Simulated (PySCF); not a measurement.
# NMR shielding calculation, with input and output: C₄H₄F₂

The run: NMR shielding calculation of C₄H₄F₂, SMILES FCC1=C(F)C1. Method and program: GIAO WP04/pcSseg-2 NMR shielding, non-relativistic, gas phase (PySCF 2.14.0).

The geometry comes from this level: PBE0-D3(BJ)/def2-SVP. Figures and captions count atoms from 1; the log counts them from 0 in places.

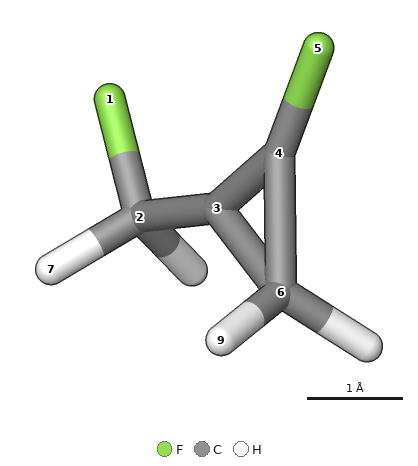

The structure as given in the input (stick view, seen at a tilt; atoms are numbered from 1 in the order of the input). Bond lengths as drawn: C–C 1.29 to 1.54 Å, C–F 1.30 to 1.37 Å and C–H 1.10 to 1.11 Å.

The input
```
{"job": {"kind": "nmr", "xc": "WP04", "basis": "pcSseg-2", "pop": false}, "charge": 0, "multiplicity": 1}
F     -2.137170     1.194160     0.075833
C     -1.485976    -0.005274     0.019592
C     -0.026047     0.166949     0.000200
C      1.090969     0.811696    -0.011667
F      1.718039     1.955762    -0.005249
C      1.286164    -0.642182    -0.028626
H     -1.776055    -0.618147     0.893141
H     -1.807853    -0.550723    -0.887137
H      1.608078    -1.176167     0.882176
H      1.579453    -1.157458    -0.959594
```

The first line tells a small driver script what to run in PySCF; the rest is the geometry in Å.

Hardware: 1 CPU thread, shared host.

Launch command:
```bash
OMP_NUM_THREADS=1 python <driver script> task.json out
```

Log
```
coarse grid: 9000 points
cycle   1  E = -361.5871810356  dE =  9.270e-01  |g| = 9.970e-01  |ddm| = 2.416e+00
cycle   2  E = -361.3905587561  dE =  1.966e-01  |g| = 1.525e+00  |ddm| = 1.796e+00
cycle   3  E = -361.7267495337  dE = -3.362e-01  |g| = 1.823e-01  |ddm| = 1.282e+00
cycle   4  E = -361.7321321515  dE = -5.383e-03  |g| = 7.684e-02  |ddm| = 1.653e-01
cycle   5  E = -361.7331787813  dE = -1.047e-03  |g| = 3.946e-02  |ddm| = 7.894e-02
cycle   6  E = -361.7335366413  dE = -3.579e-04  |g| = 6.834e-03  |ddm| = 3.352e-02
cycle   7  E = -361.7335460822  dE = -9.441e-06  |g| = 2.412e-03  |ddm| = 5.307e-03
final grid: 89528 points
cycle   8  E = -361.7352395711  dE = -1.256e-04  |g| = 8.148e-03  |ddm| = 5.515e-02
cycle   9  E = -361.7352230417  dE =  1.653e-05  |g| = 1.256e-02  |ddm| = 1.170e-02
cycle  10  E = -361.7352527065  dE = -2.966e-05  |g| = 1.422e-03  |ddm| = 7.221e-03
cycle  11  E = -361.7352529872  dE = -2.807e-07  |g| = 5.768e-04  |ddm| = 1.456e-03
cycle  12  E = -361.7352530271  dE = -3.991e-08  |g| = 3.566e-04  |ddm| = 5.755e-04
cycle  13  E = -361.7352530578  dE = -3.066e-08  |g| = 4.801e-05  |ddm| = 3.038e-04
cycle  14  E = -361.7352530582  dE = -3.979e-10  |g| = 2.051e-05  |ddm| = 4.488e-05
```

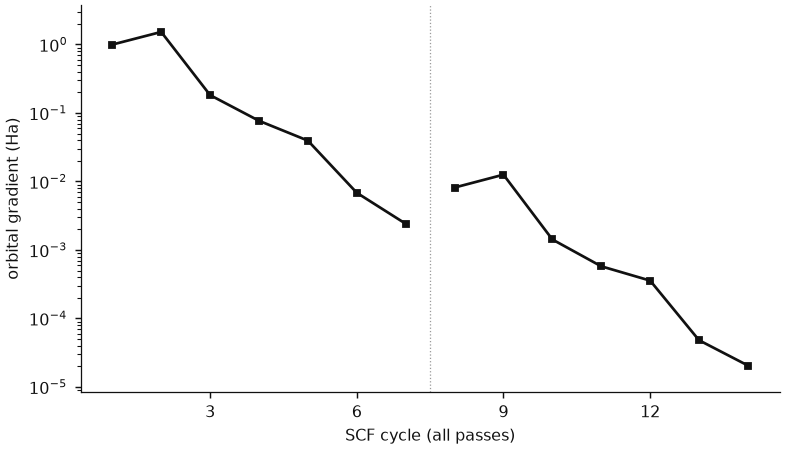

Convergence of the self-consistent field: orbital gradient against the SCF cycle. The dotted line marks the change from a coarse to the final integration grid. The first 7 cycles use a coarse grid, the final grid takes over at cycle 8, and the field converges after 14 cycles in all.

```
converged SCF energy = -361.7352530582

GIAO shielding tensors (ppm)
atom      isotropic    diamagn.    paramagn.     s11        s22        s33       span
  0 F      412.357     469.049     -56.692    392.508    399.419    445.144     52.636
  1 C       87.695     234.860    -147.165     53.261     64.371    145.453     92.192
  2 C       89.437     262.676    -173.239     -1.139    126.634    142.817    143.956
  3 C       23.795     259.724    -235.930    -99.917     51.222    120.079    219.996
  4 F      327.026     469.067    -142.042    203.169    302.201    475.708    272.539
  5 C      146.070     248.578    -102.509    111.809    134.225    192.174     80.365
  6 H       26.570      27.947      -1.377     22.804     26.709     30.197      7.393
  7 H       26.561      27.952      -1.392     22.837     26.690     30.155      7.318
  8 H       29.495      30.464      -0.969     24.962     27.444     36.078     11.116
  9 H       29.496      30.460      -0.964     24.964     27.446     36.079     11.115
```

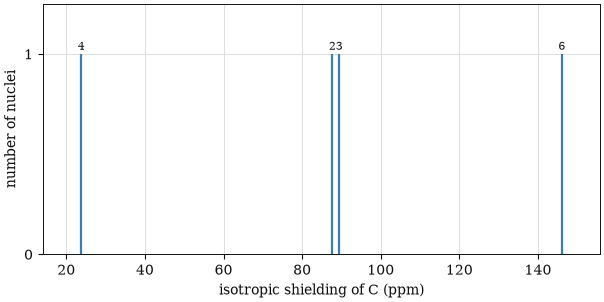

Isotropic shieldings of the carbon nuclei in this fixed geometry, labelled by atom number; shielding grows to the right, so chemical shift grows to the left. The least shielded is C4 (23.8 ppm), the most shielded C6 (146.1 ppm).

Results in brief

| quantity | value |
| --- | --- |
| outcome | converged |
| total energy | −361.735253 hartree |
| HOMO | −8.45 eV |
| LUMO | −1.73 eV |
| dipole moment | 2.59 D |
| isotropic shielding, F | 327.0 to 412.4 ppm |
| isotropic shielding, C | 23.8 to 146.1 ppm |
| isotropic shielding, H | 26.6 to 29.5 ppm |
| wall time | 31 s |
| peak memory | 1 GiB |

Hardware: one thread of Arm Neoverse V1. The machine was shared with other jobs.
